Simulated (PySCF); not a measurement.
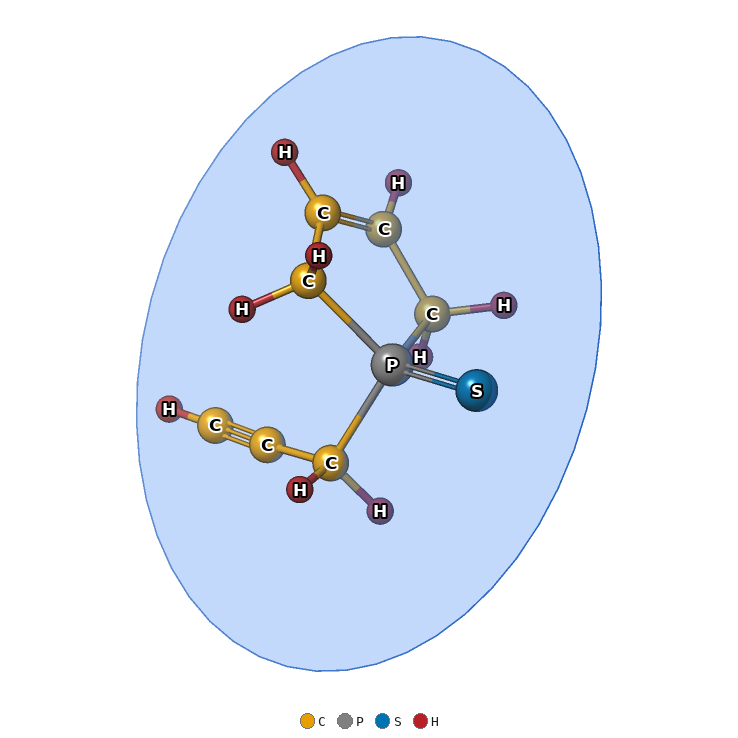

All proper rotation axes (lines) and mirror planes (discs) of the structure are drawn in. Distant atoms are faded towards the background colour. The geometry was computed by an optimisation with PBE0-D3(BJ)/def2-SVP. No frequency run is at hand to confirm it as a minimum.

Name the symmetry elements and the point group.

It has 1 mirror plane. Point group Cs. The group has 2 operations. The geometry is achiral, and symmetry allows a dipole moment.

Timing: the PBE0-D3(BJ)/def2-SVP geometry optimisation behind this (18 atoms in its input) needed 1.7 min on one thread of Arm Neoverse V1, with a peak memory of 0.87 GiB. The host was shared, so the time is rough.
